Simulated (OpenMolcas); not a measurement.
**C9H18O2 (isobutyl valerate): a chain of runs**

Wanted: a single-point energy (HF/ANO-S-MB), then the excited states (CASSCF(10,10)/ANO-S-VDZ), then the vertical excitations (CASPT2(10,10)/ANO-S-VDZ) of C9H18O2 (isobutyl valerate). 

The calculation is run with OpenMolcas 26.06.

## 1. Starting point

The species is C9H18O2 (29 atoms), typed as a singlet with charge 0. SMILES: `CCCCC(=O)OCC(C)C`. The shape is that of a GFN2-xTB optimisation.

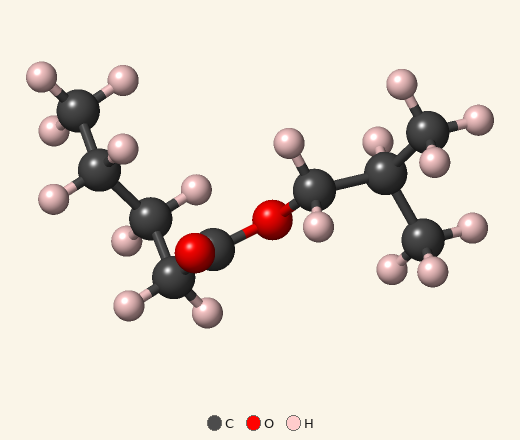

The structure, seen from a chosen angle (carbon dark grey, oxygen red, hydrogen pink).

## 2. The energy at HF/ANO-S-MB (run 1)

Input file step1.inp:

```
&GATEWAY
 Coord
 29
 angstrom
 C       -3.158440       1.094120      -2.434150
 C       -2.693260       1.264670      -0.993490
 C       -2.539440      -0.081120      -0.288360
 C       -2.040970       0.080870       1.151250
 C       -0.647910       0.668210       1.178380
 O       -0.354500       1.739890       1.640350
 O        0.233750      -0.162770       0.616610
 C        1.587510       0.282530       0.555700
 C        2.483050      -0.894200       0.174770
 C        3.901150      -0.398170      -0.091620
 C        2.471480      -1.949040       1.277750
 H       -3.268030       2.061730      -2.917590
 H       -4.118330       0.582910      -2.467520
 H       -2.438930       0.506890      -3.000790
 H       -1.737790       1.793150      -0.978720
 H       -3.413950       1.877210      -0.447390
 H       -1.833160      -0.705310      -0.839170
 H       -3.503300      -0.594810      -0.273450
 H       -2.701180       0.742970       1.712080
 H       -2.009220      -0.895180       1.638230
 H        1.871340       0.696170       1.529920
 H        1.659030       1.085620      -0.187200
 H        2.077990      -1.337660      -0.740640
 H        4.310740       0.072250       0.799530
 H        3.912590       0.328960      -0.900020
 H        4.544020      -1.229920      -0.367680
 H        2.892960      -1.542450       2.194620
 H        3.059290      -2.814400       0.981500
 H        1.453500      -2.273120       1.477090
 Basis=ANO-S-MB
 Group=NoSym

&SEWARD

&SCF
 PrOrbitals=0
```

On the command line:

```bash
$ export MOLCAS_MEM=1860
$ pymolcas step1.inp > step1.log
```

The program printed:

```text
--- Start Module: gateway ---

                                              &GATEWAY

                       available to each process: 1.9 GB of memory, 1 thread

++    Symmetry information:
      ---------------------

                    Character Table for C1

                             E
                    a        1  x, y, xy, Rz, z, xz, Ry, yz, Rx, I
--

++    Basis set information:
      ----------------------

      Basis set label: C.ANO-S...2S1P.

      Electronic valence basis set:
      ------------------
      Associated Effective Charge   6.000000 au
      Associated Actual Charge      6.000000 au
      Nuclear Model: Point charge

[... 133 lines left out ...]
      Nuclear repulsion energy =  650.18114654
[... 40 lines left out ...]
++ Convergence information
                                   SCF        iterations: Energy and convergence statistics
[... 17 lines left out ...]
       Convergence after  13 Iterations
[... 3 lines left out ...]
 *                                             SCF/KS-DFT Program, Final results                                             *
 *                                                       Final Results                                                       *
[... 87 lines left out ...]
++    Molecular properties:
      ---------------------

      Charge (e):
                      =   -0.0000
      Dipole Moment (debye):
      Origin of the operator (angstrom)=   -0.0557    0.1542    0.2508
                   X=  1.8108E-01               Y= -1.4597E+00               Z= -9.2220E-01           Total=  1.7361E+00
      Quadrupole Moment (debye*angstrom):
      Origin of the operator (angstrom)=   -0.0557    0.1542    0.2508
                  XX= -8.3609E+01              XY=  4.8691E-01              XZ= -5.0413E-01              YY= -9.2920E+01
                  YZ= -2.9053E+00              ZZ= -9.0574E+01
      In traceless form (debye*angstrom)
                  XX=  8.1387E+00              XY=  7.3036E-01              XZ= -7.5619E-01              YY= -5.8284E+00
                  YZ= -4.3579E+00              ZZ= -2.3103E+00
--

--- Stop Module: scf /rc=_RC_ALL_IS_WELL_ ---
--- Module scf spent 2 seconds ---

.##################.
.# Happy landing! #.
.##################.

    Timing: Wall=14.66 User=13.70 System=0.95
```

It took 15 s on 1 thread of Arm Neoverse V1, shared host; peak memory 0.42 GiB.

## 3. The excited states at CASSCF(10,10)/ANO-S-VDZ (RICD fitting, 3 states averaged) (run 2)

Input file step2.input:

```
* C9H18O2 CASSCF
>>> EXPORT MOLCAS_PRINT=2
&GATEWAY
Coord
29
angstrom
C       -3.158440       1.094120      -2.434150
C       -2.693260       1.264670      -0.993490
C       -2.539440      -0.081120      -0.288360
C       -2.040970       0.080870       1.151250
C       -0.647910       0.668210       1.178380
O       -0.354500       1.739890       1.640350
O        0.233750      -0.162770       0.616610
C        1.587510       0.282530       0.555700
C        2.483050      -0.894200       0.174770
C        3.901150      -0.398170      -0.091620
C        2.471480      -1.949040       1.277750
H       -3.268030       2.061730      -2.917590
H       -4.118330       0.582910      -2.467520
H       -2.438930       0.506890      -3.000790
H       -1.737790       1.793150      -0.978720
H       -3.413950       1.877210      -0.447390
H       -1.833160      -0.705310      -0.839170
H       -3.503300      -0.594810      -0.273450
H       -2.701180       0.742970       1.712080
H       -2.009220      -0.895180       1.638230
H        1.871340       0.696170       1.529920
H        1.659030       1.085620      -0.187200
H        2.077990      -1.337660      -0.740640
H        4.310740       0.072250       0.799530
H        3.912590       0.328960      -0.900020
H        4.544020      -1.229920      -0.367680
H        2.892960      -1.542450       2.194620
H        3.059290      -2.814400       0.981500
H        1.453500      -2.273120       1.477090
Basis=ANO-S-MB
Group=NoSym
&SEWARD
&RASSCF
FileOrb=$CurrDir/step1.ScfOrb
Spin=1
Nactel=10 0 0
Inactive=39
Ras2=10
CIRoot=3 3 1
OrbListing=Nothing
>>> COPY $Project.RunFile RUNFIL1
>>> COPY $Project.RasOrb INPORB
&GATEWAY
Coord
29
angstrom
C       -3.158440       1.094120      -2.434150
C       -2.693260       1.264670      -0.993490
C       -2.539440      -0.081120      -0.288360
C       -2.040970       0.080870       1.151250
C       -0.647910       0.668210       1.178380
O       -0.354500       1.739890       1.640350
O        0.233750      -0.162770       0.616610
C        1.587510       0.282530       0.555700
C        2.483050      -0.894200       0.174770
C        3.901150      -0.398170      -0.091620
C        2.471480      -1.949040       1.277750
H       -3.268030       2.061730      -2.917590
H       -4.118330       0.582910      -2.467520
H       -2.438930       0.506890      -3.000790
H       -1.737790       1.793150      -0.978720
H       -3.413950       1.877210      -0.447390
H       -1.833160      -0.705310      -0.839170
H       -3.503300      -0.594810      -0.273450
H       -2.701180       0.742970       1.712080
H       -2.009220      -0.895180       1.638230
H        1.871340       0.696170       1.529920
H        1.659030       1.085620      -0.187200
H        2.077990      -1.337660      -0.740640
H        4.310740       0.072250       0.799530
H        3.912590       0.328960      -0.900020
H        4.544020      -1.229920      -0.367680
H        2.892960      -1.542450       2.194620
H        3.059290      -2.814400       0.981500
H        1.453500      -2.273120       1.477090
Basis=ANO-S-VDZ
Group=NoSym
RICD
&SEWARD
>>> COPY $Project.RunFile RUNFIL2
&EXPBAS
&RASSCF
FileOrb=$Project.ExpOrb
Spin=1
Nactel=10 0 0
Inactive=39
Ras2=10
CIRoot=3 3 1
OrbListing=Nothing
OrbAppear=Compact
```

On the command line:

```bash
$ export MOLCAS_MEM=1860
$ pymolcas step2.input > step2.log
```

The program printed:

```text
--- Start Module: gateway ---

                                              &GATEWAY

                       available to each process: 1.9 GB of memory, 1 thread

++    Symmetry information:
      ---------------------

                    Character Table for C1

                             E
                    a        1  x, y, xy, Rz, z, xz, Ry, yz, Rx, I
--

++    Basis set information:
      ----------------------

      Basis set label: C.ANO-S...2S1P.

      Electronic valence basis set:
      ------------------
      Associated Effective Charge   6.000000 au
      Associated Actual Charge      6.000000 au
      Nuclear Model: Point charge

[... 225 lines left out ...]
      conf/sym  1111111111     Coeff  Weight
[... 34 lines left out ...]
      *                                                    Final results                                                     *
[... 168 lines left out ...]
      Dipole Moment (debye):
[... 410 lines left out ...]
      weights                                0.333 0.333 0.333
[... 62 lines left out ...]
      energy=    -500.769481
[... 35 lines left out ...]
      RASSCF energy for state  3                   -500.65801444
[... 267 lines left out ...]
      Dipole Moment (debye):
[... 64 lines left out ...]
--

      Average orbitals are written to the RASORB file
      Natural orbitals for root   1 are written to the RASORB.1 file
      Natural orbitals for root   2 are written to the RASORB.2 file
      Natural orbitals for root   3 are written to the RASORB.3 file
      Spin density orbitals for root   1 are written to the SPDORB.1 file
      Spin density orbitals for root   2 are written to the SPDORB.2 file
      Spin density orbitals for root   3 are written to the SPDORB.3 file

--- Stop Module: rasscf /rc=_RC_ALL_IS_WELL_ ---
           step2.RasOrb.3 step2.rasscf.h5 step2.SpdOrb.1 step2.SpdOrb.2 step2.SpdOrb.3 xmldump
--- Module rasscf spent 38 seconds ---

.##################.
.# Happy landing! #.
.##################.

    Timing: Wall=92.01 User=87.93 System=4.04
```

Run time: 92 s. Hardware: 1 thread of Arm Neoverse V1, shared host; peak memory 0.42 GiB.

The roots found:

| excited state | energy (eV) |
| --- | --- |
| 1 | 6.240 |
| 2 | 9.274 |

## 4. The excited states at CASPT2(10,10)/ANO-S-VDZ (RICD fitting, ipea shift 0.25 Eh, pt2 variant MS, 3 states averaged) (run 3)

Input file step3.input:

```
&GATEWAY
  Coord
  29
  angstrom
  C       -3.158440       1.094120      -2.434150
  C       -2.693260       1.264670      -0.993490
  C       -2.539440      -0.081120      -0.288360
  C       -2.040970       0.080870       1.151250
  C       -0.647910       0.668210       1.178380
  O       -0.354500       1.739890       1.640350
  O        0.233750      -0.162770       0.616610
  C        1.587510       0.282530       0.555700
  C        2.483050      -0.894200       0.174770
  C        3.901150      -0.398170      -0.091620
  C        2.471480      -1.949040       1.277750
  H       -3.268030       2.061730      -2.917590
  H       -4.118330       0.582910      -2.467520
  H       -2.438930       0.506890      -3.000790
  H       -1.737790       1.793150      -0.978720
  H       -3.413950       1.877210      -0.447390
  H       -1.833160      -0.705310      -0.839170
  H       -3.503300      -0.594810      -0.273450
  H       -2.701180       0.742970       1.712080
  H       -2.009220      -0.895180       1.638230
  H        1.871340       0.696170       1.529920
  H        1.659030       1.085620      -0.187200
  H        2.077990      -1.337660      -0.740640
  H        4.310740       0.072250       0.799530
  H        3.912590       0.328960      -0.900020
  H        4.544020      -1.229920      -0.367680
  H        2.892960      -1.542450       2.194620
  H        3.059290      -2.814400       0.981500
  H        1.453500      -2.273120       1.477090
  Basis = ANO-S-VDZ
  Group = NoSym
  RICD

&SEWARD

&RASSCF
  FileOrb = $CurrDir/step2.RasOrb
  Spin = 1
  Nactel = 10 0 0
  Inactive = 39
  Ras2 = 10
  CIRoot = 3 3 1
  OrbListing = Nothing
  OrbAppear = Compact

&CASPT2
  Multistate = all
  Imaginary = 0.2

&RASSI
  NrOfJobIphs = 1 all
  IphNames
  JOBMIX
  EJob
```

On the command line:

```bash
$ export MOLCAS_MEM=1860
$ pymolcas step3.input > step3.log
```

The program printed:

```text
--- Start Module: gateway ---

                                              &GATEWAY

                       available to each process: 1.9 GB of memory, 1 thread

++    Symmetry information:
      ---------------------

                    Character Table for C1

                             E
                    a        1  x, y, xy, Rz, z, xz, Ry, yz, Rx, I
--

++    Basis set information:
      ----------------------

      Basis set label: C.ANO-S...3S2P.

      Electronic valence basis set:
      ------------------
      Associated Effective Charge   6.000000 au
      Associated Actual Charge      6.000000 au
      Nuclear Model: Point charge

[... 237 lines left out ...]
      energy=    -500.769481
[... 35 lines left out ...]
      RASSCF energy for state  3                   -500.65801445
[... 267 lines left out ...]
      Dipole Moment (debye):
[... 174 lines left out ...]
      Reference energy:        -500.9988142481
[... 120 lines left out ...]
      Reference energy:        -500.6580144497
[... 83 lines left out ...]
        Conf  SGUGA info        Occupation     Coefficient         Weight
[... 160 lines left out ...]
 O_p : dipole oscillator strength in velocity gauge
[... 4 lines left out ...]
      From   To       Difference (%) Osc. st. (len.) Osc. st. (vel.)
     ---------------------------------------------------------------
         1    2          3294.152154  1.26746611E-03  3.73426428E-05
         1    3            98.037975  3.46529477E-01  1.74981327E-01
         2    3            30.773150  9.30112526E-05  7.11241202E-05
     ---------------------------------------------------------------

 Number of problematic transitions =                     3

--

 Electric-dipole - electric-octupole not included
 Electric-dipole - magnetic-quadrupole not included

      ****************************************************************************************************
      *                                    Special properties section                                    *
      ****************************************************************************************************

--- Stop Module: rassi /rc=_RC_ALL_IS_WELL_ ---

.##################.
.# Happy landing! #.
.##################.

    Timing: Wall=120.47 User=107.85 System=12.57
```

It took 2 min on 1 thread of Arm Neoverse V1, shared host; peak memory 0.14 GiB.

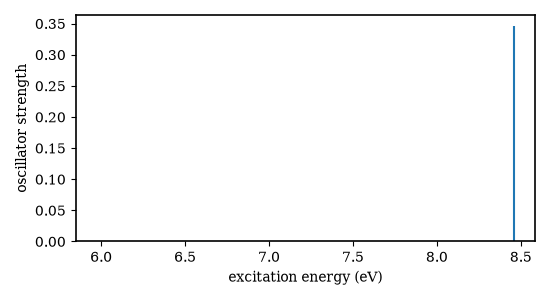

Vertical excitations as sticks.

The roots found:

| excited state | energy (eV) | strength |
| --- | --- | --- |
| 1 | 5.972 | 0.0013 |
| 2 | 8.460 | 0.3465 |

## 5. Outcome

| quantity | value |
| --- | --- |
| run 1, HF/ANO-S-MB: total energy | -500.04166 Eh |
| run 1, HF/ANO-S-MB: dipole moment | 1.74 D |
| run 1, HF/ANO-S-MB: HOMO energy | -13.55 eV |
| run 1, HF/ANO-S-MB: LUMO energy | 3.47 eV |
| run 1, HF/ANO-S-MB: HOMO–LUMO gap | 17.02 eV |
| run 2, CASSCF(10,10)/ANO-S-VDZ: energy of the lowest of 3 roots | -500.99881 Eh |
| run 2, CASSCF(10,10)/ANO-S-VDZ: dipole moment (CASSCF density) | 1.56 D |
| run 2, CASSCF(10,10)/ANO-S-VDZ: lowest excitation energy within this active space | 6.24 eV |
| run 3, CASPT2(10,10)/ANO-S-VDZ: energy of the lowest of 3 roots | -501.84248 Eh |
| run 3, CASPT2(10,10)/ANO-S-VDZ: dipole moment (CASSCF density) | 1.56 D |
| run 3, CASPT2(10,10)/ANO-S-VDZ: lowest excitation energy within this active space | 5.97 eV |

What this shows: The brightest of the 2 transitions from the ground state lies at 8.46 eV (147 nm, f = 0.347); the lowest, at 5.97 eV, has f = 0.001.
